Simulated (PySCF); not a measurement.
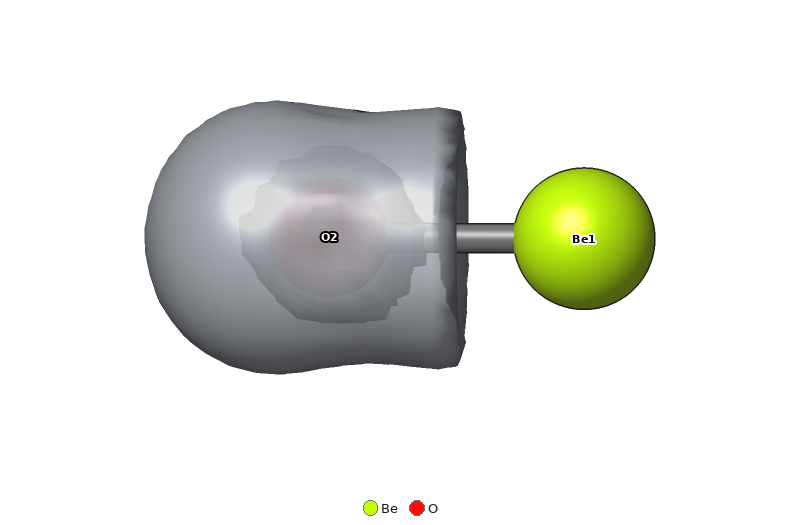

BeO. Isosurface of the ELF at 0.8 (grey), seen from one side. Core shells and regions of very low density are left out.

Level of theory: PySCF, PBE0/aug-cc-pVDZ(-PP), non-relativistic Hamiltonian with scalar-relativistic core potentials where named, at a bond length of 1.340 Å.

Question: Describe the localisation domains.

Answer: At this value the surface marks out one region wrapped around O (its valence shell).

Values along some short contacts:
Be–O (1.34 Å): the ELF peaks at about 0.85 in the valence shell of O, 0.6 Å from its nucleus, and is about 0.75 at the midpoint.
